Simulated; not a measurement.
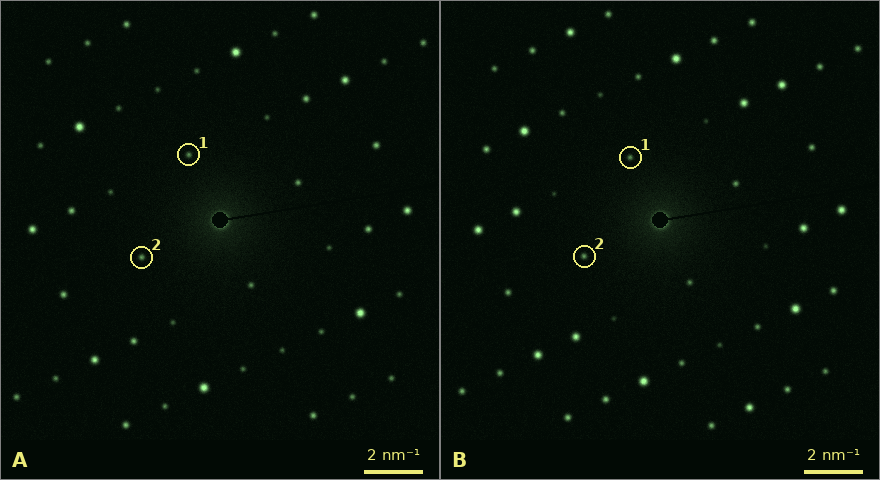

Kinematic electron diffraction patterns (300 kV, B = 0.5 Å², same scale) along [101] of the run's own cell, for the start and the end of one relaxation of K2Br3 with the program, DFT PBE, scalar-relativistic, plane waves, PAW. k mesh 6×6×6. The start is a generated model structure, and the relaxation ends in the nearest stationary point of its symmetry, not necessarily the ground state. Spot 1 is -1 0 1 and spot 2 is 0 -2 0 in both.

Start structure:

```
K Br
1.0
     4.15026    2.39615    7.37503
    -4.15026    2.39615    7.37503
     0.00000   -4.79231    7.37503
K Br
4 6
Direct
  0.35526 0.35526 0.35526
  0.14474 0.14474 0.14474
  0.64474 0.64474 0.64474
  0.85526 0.85526 0.85526
  0.53704 0.96296 0.25000
  0.25000 0.53704 0.96296
  0.96296 0.25000 0.53704
  0.46296 0.03704 0.75000
  0.75000 0.46296 0.03704
  0.03704 0.75000 0.46296
```

Q: Which pattern belongs to the start structure, and which to the relaxed one?

A: B is the start: its cell gives d(1) = 4.150 Å, d(2) = 3.418 Å and an angle of 90.0°. A is the relaxed structure, with d(1) = 3.981 Å (-4.1 %), d(2) = 3.320 Å (-2.9 %) and 90.0°.

Q: Name reflections whose intensity changes strongly on relaxation.

A: 1 3 -1 goes from 58 to 19 % of the strongest spot.

Q: What did the relaxation do to the structure and the energy?

A: The volume changed by +2.3 % to 45.02 Å³ an atom; with the mean shift removed, the atoms moved by up to 0.11 Å relative to the cell; the space group stayed R-3c (No. 167); the free energy fell by 4.8 meV an atom. Relaxed cell: a = 9.401 Å, b = 9.401 Å, c = 9.401 Å, α = 50.11°, β = 50.11°, γ = 50.11°.

Cost: the PBE cell relaxation behind this (10 atoms in its input) took 16 min of wall time on one thread of Arm Neoverse V1, with a peak memory of 0.91 GiB. Command: `dft run input.yaml --threads 1 --pin off --max-ram 2560MiB --backend cpu --events-out ev --progress --plain --runs-dir out`. The host was shared, so the time is rough. The program was a development build.
